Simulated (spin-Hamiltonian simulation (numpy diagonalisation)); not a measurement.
# Angular dependence of the EPR lines of V²⁺

Each point is a computed resonance of V²⁺ at 94 GHz for one direction of the field in the zx plane; larger points absorb more strongly. Spin S = 3/2; g = 1.9880; D = −405 MHz; E = −40.5 MHz. Nuclei are left out.

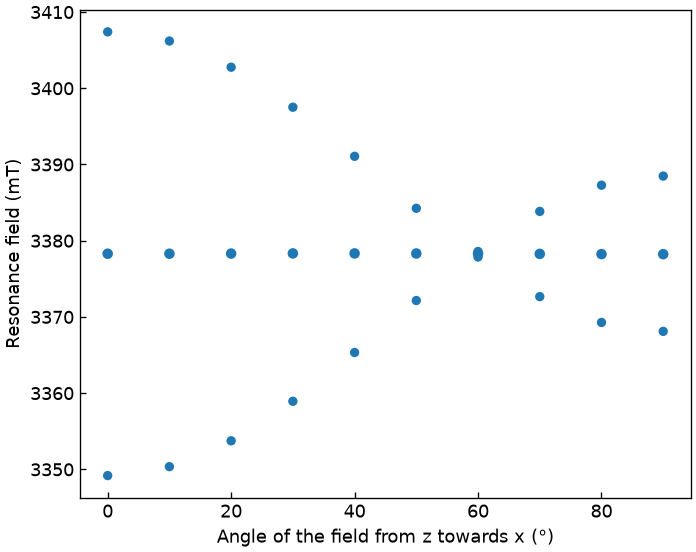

A spin of 3/2 has three allowed transitions in a strong field. With the field along z the lines run from 3349.2 to 3407.4 mT.
